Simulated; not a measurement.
Geometry relaxation of Si2NH9 (part 2 of 2)

Si2NH9; RKS B3LYP-D4/6-31G*. The input holds or restrains some coordinates. It belongs to a series of runs on one base structure; here: pulled along the bonds that form and break, towards end B.

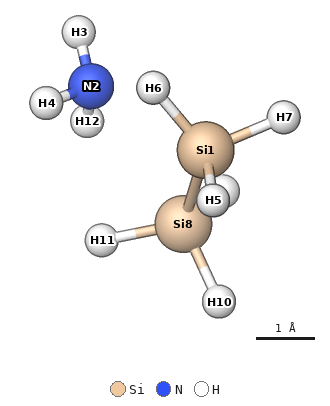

Fig. 1: The geometry at step 11 of the log (ball-and-stick view, seen at a tilt; atoms are numbered from 1 in the order of the input).

Trajectory as extended XYZ, continued
```
12
Properties=species:S:1:pos:R:3:forces:R:3 step=5 energy=-17389.31742
Si    0.1940   -0.2929   -0.3569   -0.8600   1.5066   0.7800
N     0.0197    0.0534    2.5934   -4.6300  -5.2814  -3.0101
H    -0.9604   -0.0943    2.9301    1.6278   1.5808   0.5274
H     0.7554    0.5079    2.9178    3.0270   3.9890   2.9848
H     1.5077    0.1470   -0.8313    0.2119   0.4583  -1.6405
H    -0.6085    1.0614   -0.3495    0.6430  -1.0685   0.7638
H    -0.8402   -1.2381   -0.7957   -0.3777  -0.0465  -1.5253
Si    1.3439   -2.0577    0.4977    0.1112  -0.3511   3.4496
H     0.5116   -3.2895    0.6139    0.1519  -0.2141  -0.3819
H     2.6448   -2.2067   -0.1406    0.3888  -0.3044  -0.5900
H     1.7379   -1.8859    2.0213    0.0820  -0.3028  -1.0795
H     0.4053   -0.8934    2.6224   -0.3759   0.0340  -0.2782
12
Properties=species:S:1:pos:R:3:forces:R:3 step=6 energy=-17390.40198
Si    0.2284   -0.3402   -0.3708   -0.8501   1.6362  -0.5793
N    -0.0358    0.0079    2.6203    4.5826  -0.8147  -0.6268
H    -0.9399   -0.0220    2.9809   -1.7033   1.1541   1.4384
H     0.7614    0.6653    2.9988   -2.9028  -1.3797  -0.4000
H     1.5082    0.2024   -1.0182   -0.7223  -0.2233  -0.7388
H    -0.5639    0.9884   -0.2636    0.5405  -0.8849   0.6883
H    -0.8698   -1.2194   -0.9688    0.5561   0.3902  -0.7296
Si    1.3506   -2.0522    0.5598    0.6516  -1.0404   1.4760
H     0.5281   -3.3138    0.5833    0.2018   0.1297  -0.2072
H     2.6466   -2.2301   -0.1760   -0.2858  -0.1407  -0.1056
H     1.7717   -1.9136    1.9913    0.1773  -0.0652  -0.0716
H     0.3257   -0.9613    2.7858   -0.2457   1.2387  -0.1438
12
Properties=species:S:1:pos:R:3:forces:R:3 step=7 energy=-17391.20596
Si    0.2466   -0.3528   -0.3813   -0.5822   1.2200  -1.3329
N    -0.0133    0.0002    2.6109    0.5876  -0.7392   0.5844
H    -0.9397    0.0648    3.0456    0.3947   0.4018   0.0652
H     0.6631    0.6651    3.0501   -0.9586  -0.6584  -0.2230
H     1.4429    0.2030   -1.2057   -0.8596  -0.4027  -0.0238
H    -0.5272    0.9315   -0.1285    0.3773  -0.6286   0.4670
H    -0.8185   -1.1803   -1.1410    0.7291   0.4631  -0.0875
Si    1.3564   -2.0510    0.6354    0.5783  -1.0210  -0.1102
H     0.5451   -3.3200    0.5713    0.1406   0.2207   0.0217
H     2.6107   -2.2498   -0.1892   -0.3529  -0.0637   0.1550
H     1.8202   -1.9370    2.0186    0.2225   0.0381   0.4680
H     0.3250   -0.9624    2.8364   -0.2767   1.1699   0.0163
12
Properties=species:S:1:pos:R:3:forces:R:3 step=8 energy=-17391.49189
Si    0.2753   -0.3576   -0.4203   -0.6671   1.2221  -1.3455
N    -0.0552   -0.0739    2.5907   -1.1175  -0.5204   1.3008
H    -0.9111    0.1503    3.1648    1.0128  -0.2516  -0.7387
H     0.6564    0.5857    2.9046    0.0898  -0.0478   0.0152
H     1.3482    0.1716   -1.3640   -0.3585  -0.1210   0.1606
H    -0.4705    0.8652    0.0370    0.2878  -0.4222   0.0860
H    -0.7137   -1.1201   -1.2884    0.2835   0.2002   0.1578
Si    1.3538   -2.0022    0.6809    0.7549  -1.0889  -0.0242
H     0.5472   -3.2612    0.6053   -0.0023   0.0966   0.1268
H     2.5677   -2.2411   -0.1696   -0.0749  -0.0964   0.1113
H     1.8555   -1.8938    2.0693    0.0695   0.0987   0.1126
H     0.2575   -1.0116    2.9124   -0.2781   0.9306   0.0375
12
Properties=species:S:1:pos:R:3:forces:R:3 step=9 energy=-17391.60812
Si    0.3141   -0.3505   -0.4312   -0.6307   1.1075  -1.0447
N    -0.1260   -0.0804    2.5613   -0.1793  -0.6539   0.9709
H    -0.9513    0.1472    3.1372    0.3410  -0.1456  -0.2735
H     0.6124    0.5507    2.8808   -0.0371  -0.0473  -0.0618
H     1.2932    0.2186   -1.4170    0.0016  -0.0267   0.0543
H    -0.3767    0.8016    0.2015    0.1456  -0.1396  -0.1345
H    -0.6911   -1.0572   -1.2943    0.0306   0.0043   0.0955
Si    1.3882   -2.0000    0.6717    0.7876  -1.0619   0.1607
H     0.5223   -3.2186    0.7495   -0.0028   0.1246   0.1313
H     2.5374   -2.3762   -0.2078   -0.0249  -0.0803   0.0015
H     2.0032   -1.7988    2.0147   -0.0791   0.1287  -0.0065
H     0.1854   -1.0254    2.8563   -0.3525   0.7901   0.1068
12
Properties=species:S:1:pos:R:3:forces:R:3 step=10 energy=-17391.69108
Si    0.3413   -0.3098   -0.4566   -0.4640   0.7846  -1.0067
N    -0.1483   -0.1964    2.5443    0.7845  -0.8068   0.7658
H    -0.9630    0.0485    3.0969   -0.2504  -0.0115   0.1283
H     0.5669    0.5092    2.7742   -0.2800  -0.2963  -0.1319
H     1.2950    0.2467   -1.4672    0.0502   0.0257   0.0167
H    -0.3018    0.8280    0.2287    0.0604   0.0528  -0.0921
H    -0.6849   -1.0099   -1.2903   -0.0714   0.0271   0.0667
Si    1.3887   -1.9593    0.6728    0.7183  -1.1608   0.4074
H     0.4614   -3.1285    0.9120    0.1565   0.3272   0.0270
H     2.4898   -2.4825   -0.2126   -0.1553   0.0176   0.1299
H     2.0401   -1.6423    1.9880   -0.0112   0.0090  -0.2380
H     0.2260   -1.0925    2.9326   -0.5378   1.0313  -0.0732
12
Properties=species:S:1:pos:R:3:forces:R:3 step=11 energy=-17391.76408
Si    0.3665   -0.2821   -0.4673   -0.4012   0.7456  -0.9771
N    -0.1845   -0.3049    2.5231    0.9772  -0.7335   0.7583
H    -1.0044   -0.0647    3.0700   -0.2572  -0.0406   0.1139
H     0.4854    0.4643    2.6709   -0.2935  -0.3195  -0.0726
H     1.3065    0.2385   -1.5076    0.0469   0.0176  -0.0269
H    -0.2069    0.8942    0.2164    0.0596   0.0783  -0.0026
H    -0.7191   -0.9456   -1.2529   -0.0423   0.0102   0.0928
Si    1.4024   -1.9201    0.6916    0.6285  -1.2685   0.4878
H     0.4170   -3.0129    1.0653    0.3085   0.3673  -0.0516
H     2.4291   -2.5727   -0.2101   -0.2319   0.1134   0.1782
H     2.1595   -1.5455    1.9417   -0.1220   0.0014  -0.3010
H     0.2597   -1.1372    2.9816   -0.6726   1.0283  -0.1992
12
Properties=species:S:1:pos:R:3:forces:R:3 step=12 energy=-17391.83214
Si    0.3978   -0.2544   -0.4835   -0.4964   0.7361  -0.8983
N    -0.1761   -0.3967    2.4905    0.3520  -0.3543   1.1061
H    -1.0759   -0.2045    2.9531    0.2985  -0.1908  -0.2067
H     0.4145    0.4230    2.6887   -0.2382  -0.2675  -0.1129
H     1.3043    0.1928   -1.5922   -0.0401  -0.0201   0.0179
H    -0.0504    0.9775    0.2230    0.0991  -0.0780  -0.0904
H    -0.7818   -0.8854   -1.1648    0.0423   0.1322   0.1102
Si    1.4007   -1.8920    0.7032    0.6632  -1.0787   0.6030
H     0.4113   -2.9195    1.2164    0.3266   0.3108  -0.1566
H     2.3583   -2.6412   -0.2017   -0.1898   0.1326   0.2047
H     2.2305   -1.4104    1.8754   -0.1432  -0.1416  -0.3443
H     0.2781   -1.1780    3.0148   -0.6740   0.8194  -0.2328
12
Properties=species:S:1:pos:R:3:forces:R:3 step=13 energy=-17391.89842
Si    0.4159   -0.2544   -0.4828   -0.5107   0.8153  -0.8509
N    -0.2101   -0.4227    2.4774    0.3086  -0.3794   0.8839
H    -1.1345   -0.2809    2.8984    0.1725  -0.1241  -0.1469
H     0.3333    0.4152    2.7081   -0.1356  -0.1426  -0.0785
H     1.2474    0.0933   -1.6844   -0.0379  -0.0237   0.0562
H     0.1435    1.0266    0.2261    0.0693  -0.0465  -0.0864
H    -0.8690   -0.7887   -1.0430    0.0752   0.0756   0.1497
Si    1.4313   -1.8759    0.7135    0.6142  -0.9987   0.3664
H     0.4645   -2.8905    1.2485    0.1561   0.1376  -0.0581
H     2.3594   -2.6394   -0.1926   -0.0453   0.0552   0.1149
H     2.2820   -1.3787    1.8475   -0.0884  -0.0495  -0.1595
H     0.2476   -1.1927    3.0061   -0.5781   0.6807  -0.1908
12
Properties=species:S:1:pos:R:3:forces:R:3 step=14 energy=-17391.94338
Si    0.4328   -0.2420   -0.4796   -0.6673   0.8451  -0.8376
N    -0.2274   -0.4298    2.4660    0.1847  -0.3882   0.6020
H    -1.1784   -0.3540    2.8329    0.0746  -0.0311  -0.1049
H     0.2660    0.4143    2.7618   -0.0701  -0.0566  -0.0409
H     1.1891    0.0077   -1.7617   -0.1474  -0.0398   0.1376
H     0.3162    1.0889    0.1997    0.0805  -0.2102  -0.1142
H    -0.9436   -0.7151   -0.8789    0.2637   0.1622   0.1051
Si    1.4496   -1.8758    0.6978    0.6988  -0.7946   0.3542
H     0.5045   -2.8786    1.2545   -0.0364  -0.0218   0.0110
H     2.3985   -2.6539   -0.1590   -0.0007   0.0153  -0.0355
H     2.2811   -1.3417    1.8141    0.0322  -0.0110   0.0251
H     0.2227   -1.2088    2.9750   -0.4126   0.5307  -0.1018
12
Properties=species:S:1:pos:R:3:forces:R:3 step=15 energy=-17391.98572
Si    0.4445   -0.2405   -0.4732   -0.5297   0.7792  -0.6581
N    -0.2546   -0.4281    2.4611    0.2913  -0.4565   0.4640
H    -1.2348   -0.4219    2.7469    0.0993  -0.0202  -0.0435
H     0.1730    0.4249    2.8261   -0.0833  -0.1099  -0.0262
H     1.0806   -0.0944   -1.8258   -0.0561  -0.0144   0.0467
H     0.5109    1.1083    0.1583    0.0176  -0.0708  -0.0342
H    -0.9821   -0.6132   -0.7210    0.0816   0.0707   0.0548
Si    1.4850   -1.8656    0.6991    0.6558  -0.8238   0.2663
H     0.5412   -2.8713    1.2580   -0.0075  -0.0152   0.0158
H     2.4276   -2.6390   -0.1699    0.0059   0.0074   0.0064
H     2.3173   -1.3290    1.8128    0.0144  -0.0029   0.0301
H     0.2024   -1.2191    2.9503   -0.4891   0.6563  -0.1220
12
Properties=species:S:1:pos:R:3:forces:R:3 step=16 energy=-17391.99363
Si    0.4564   -0.2411   -0.4741   -0.6536   0.9216  -0.5999
N    -0.2610   -0.4077    2.4548    0.0778  -0.2850   0.5743
H    -1.2720   -0.4981    2.6306    0.4977   0.0693  -0.0440
H     0.0674    0.4445    2.9334   -0.2163  -0.4618  -0.2153
H     0.9717   -0.1737   -1.8892   -0.0823  -0.0158   0.1514
H     0.6761    1.1150    0.1219   -0.0017  -0.1611  -0.1098
H    -1.0185   -0.5093   -0.5631    0.2317   0.0486   0.0000
Si    1.5145   -1.8647    0.6838    0.6868  -0.8989   0.4005
H     0.5734   -2.8694    1.2591   -0.0002   0.0149  -0.0202
H     2.4712   -2.6521   -0.1586   -0.0338   0.0435  -0.0138
H     2.3293   -1.3188    1.8081    0.0098  -0.0022  -0.0180
H     0.2027   -1.2132    2.9160   -0.5159   0.7270  -0.1051
12
Properties=species:S:1:pos:R:3:forces:R:3 step=17 energy=-17392.00343
Si    0.4681   -0.2320   -0.4617   -0.5352   0.7354  -0.5938
N    -0.2807   -0.4304    2.4564    0.3845  -0.5481   0.3620
H    -1.2814   -0.5443    2.6029   -0.0219  -0.0241  -0.0163
H     0.0007    0.4175    2.9435    0.0082   0.0387   0.0204
H     0.9024   -0.2750   -1.8942    0.0215   0.0058  -0.0079
H     0.7952    1.1357    0.0205   -0.0158   0.0255   0.0516
H    -1.0071   -0.4220   -0.4854   -0.0093   0.0144   0.0321
Si    1.5232   -1.8450    0.7121    0.6107  -0.8079   0.2050
H     0.5841   -2.8690    1.2526    0.0234   0.0031   0.0239
H     2.4569   -2.5823   -0.1921    0.0635  -0.0702   0.0395
H     2.3609   -1.3234    1.8305   -0.0355  -0.0053   0.0062
H     0.1888   -1.2186    2.9375   -0.4942   0.6328  -0.1228
```

This output came from the following input.

Input file
```yaml
crystal:
  periodic: [false, false, false]
  atoms:
    - { symbol: Si, position_ang: [0.0, 0.0, 0.0] }
    - { symbol: "N", position_ang: [0.0, 0.0, 2.17] }
    - { symbol: H, position_ang: [-0.877, -0.2713, 2.7] }
    - { symbol: H, position_ang: [0.877, 0.2713, 2.7] }
    - { symbol: H, position_ang: [1.3768, 0.0, -0.4862] }
    - { symbol: H, position_ang: [-0.6877, 1.1914, -0.4862] }
    - { symbol: H, position_ang: [-0.6877, -1.1914, -0.4862] }
    - { symbol: Si, position_ang: [1.3153, -1.9973, 0.7946] }
    - { symbol: H, position_ang: [0.4966, -3.1999, 0.6724] }
    - { symbol: H, position_ang: [2.5185, -2.1437, -0.0193] }
    - { symbol: H, position_ang: [1.6939, -1.807, 2.1918] }
    - { symbol: H, position_ang: [0.6855, -1.0409, 1.9718] }
basis:
  gaussian: { orbitals: "6-31G*" }
hamiltonian:
  xc: b3lyp
  dispersion: d4
relax:
  f_tol: 0.15
  max_steps: 25
  restrain:
    - { distance: [0, 7], at: 2.22, k: 30.0 }
    - { distance: [11, 1], at: 1.06, k: 30.0 }
    - { distance: [0, 1], at: 3.02, k: 30.0 }
    - { distance: [11, 7], at: 2.66, k: 30.0 }
```

Launch command:
```bash
dft run input.yaml --threads 1 --pin off --max-ram 2048MiB --backend cpu --events-out ev --progress --plain --runs-dir out
```

Key numbers

| quantity | value |
| --- | --- |
| outcome | converged under the restraints of the input |
| total energy | −17392.0037 eV |
| mean-field energy | −17391.6397 eV |
| largest force (length of the vector) at the end, held atoms and coordinates included | 1.086 eV/Å |
| hardware | 1 thread of Arm Neoverse V2, 24 GiB of memory available, shared host |
| wall time | 56 s |
| peak memory | 0.14 GiB |
